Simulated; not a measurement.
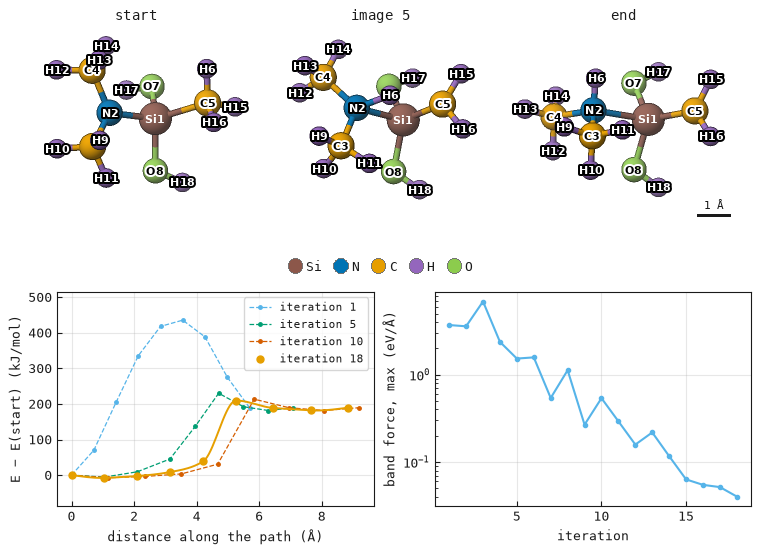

A search for the minimum-energy path of C3H11NO2Si by the nudged elastic band. Images are numbered from 0 (start) to 8 (end). The plot follows the band through its iterations. A ball-and-stick model, seen at a tilt.

The calculation used RKS SPW92 (LDA)/def2-SVP.

Input
```yaml
crystal:
  periodic: [false, false, false]
  atoms:
    - {symbol: Si, position_ang: [0.581524, -0.712402, 0.316423]}
    - {symbol: N, position_ang: [-0.342391, 0.285600, -0.718803]}
    - {symbol: C, position_ang: [-1.739915, 0.067886, -1.001225]}
    - {symbol: C, position_ang: [0.116636, 1.604052, -1.081985]}
    - {symbol: C, position_ang: [0.619943, -0.228265, 2.109786]}
    - {symbol: H, position_ang: [1.025433, 0.780386, 2.222477]}
    - {symbol: O, position_ang: [2.162157, -0.656141, -0.140630]}
    - {symbol: O, position_ang: [-0.095014, -2.203252, 0.127709]}
    - {symbol: H, position_ang: [-2.385929, 0.773736, -0.457449]}
    - {symbol: H, position_ang: [-1.943503, 0.199287, -2.072188]}
    - {symbol: H, position_ang: [-2.029176, -0.946371, -0.727686]}
    - {symbol: H, position_ang: [-0.014637, 1.782826, -2.157565]}
    - {symbol: H, position_ang: [-0.433112, 2.395036, -0.550429]}
    - {symbol: H, position_ang: [1.177986, 1.719345, -0.853339]}
    - {symbol: H, position_ang: [1.248554, -0.900408, 2.699851]}
    - {symbol: H, position_ang: [-0.386411, -0.235482, 2.535436]}
    - {symbol: H, position_ang: [2.336677, -0.877155, -1.057514]}
    - {symbol: H, position_ang: [0.101381, -2.848779, 0.807029]}
basis:
  gaussian: {orbitals: def2-SVP}
hamiltonian: {xc: lda}
neb:
  images: 7
  climbing: true
  max_iterations: 40
  initial_path: idpp
  spring: 1.0
  final_atoms:
    - {symbol: Si, position_ang: [0.754192, -0.754843, 0.457591]}
    - {symbol: N, position_ang: [-0.252043, 0.782308, -0.205869]}
    - {symbol: C, position_ang: [-1.696946, 0.574559, -0.022093]}
    - {symbol: C, position_ang: [0.077286, 1.199796, -1.580245]}
    - {symbol: C, position_ang: [0.430501, -1.245453, 2.062072]}
    - {symbol: H, position_ang: [0.045710, 1.514557, 0.435551]}
    - {symbol: O, position_ang: [2.184801, 0.017383, 0.128506]}
    - {symbol: O, position_ang: [0.233659, -1.691292, -0.806974]}
    - {symbol: H, position_ang: [-2.248495, 1.491284, -0.241746]}
    - {symbol: H, position_ang: [-2.016701, -0.217619, -0.697672]}
    - {symbol: H, position_ang: [-1.866173, 0.257498, 1.007320]}
    - {symbol: H, position_ang: [-0.187303, 0.387316, -2.254804]}
    - {symbol: H, position_ang: [-0.478078, 2.101060, -1.851744]}
    - {symbol: H, position_ang: [1.147664, 1.381726, -1.646137]}
    - {symbol: H, position_ang: [0.987375, -0.853844, 2.905783]}
    - {symbol: H, position_ang: [-0.339481, -1.968362, 2.306692]}
    - {symbol: H, position_ang: [2.920446, -0.346811, 0.624337]}
    - {symbol: H, position_ang: [0.303787, -2.629364, -0.620666]}
```

Launched with:
```bash
dft run in.yaml --threads 2 --pin off --events-out ev --progress --plain --max-ram 20480MiB --backend cpu
```

Judge this run.

Answer. The run is converged, with reservations. The band converged in 18 iterations. The largest component of the band force went from 3.7 to 0.04 eV/Å. The climbing image converged on the top of the path. The largest force component is 1.02 eV/Å at the start and 0.94 eV/Å at the end; unless such forces sit on atoms held in place, that end is no minimum, and the barrier measured from it can be far off. The first iteration put the highest image at 435.3 kJ/mol. Relative to the start the highest point is image 5 at +209.4 kJ/mol and the end lies at +189.3 kJ/mol, but the profile dips to +181.9 kJ/mol at image 7 on the way, so an end point isn't at the bottom of its valley along this path.

The run took of the order of 9 core-minutes on a shared host.

Hardware used: 2 threads of AMD EPYC 7R13. The machine was shared with other jobs. The program was a development build.
